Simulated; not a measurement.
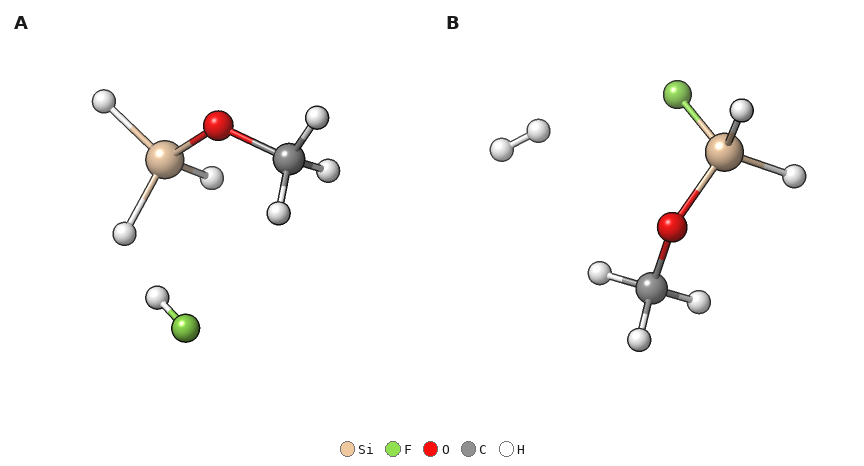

2 stationary structures of one formula. Geometries: PBE0-D4/def2-TZVP. Electronic energies: CCSD(T)/CBS (MP2 limit from def2-TZVPP and def2-QZVPP plus CCSD(T) − MP2), without zero-point energy. Each is one conformer, not always the lowest.

> Which structure is the most stable?

B is lowest (a minimum); A lies 128.6 kJ/mol above it (a minimum).
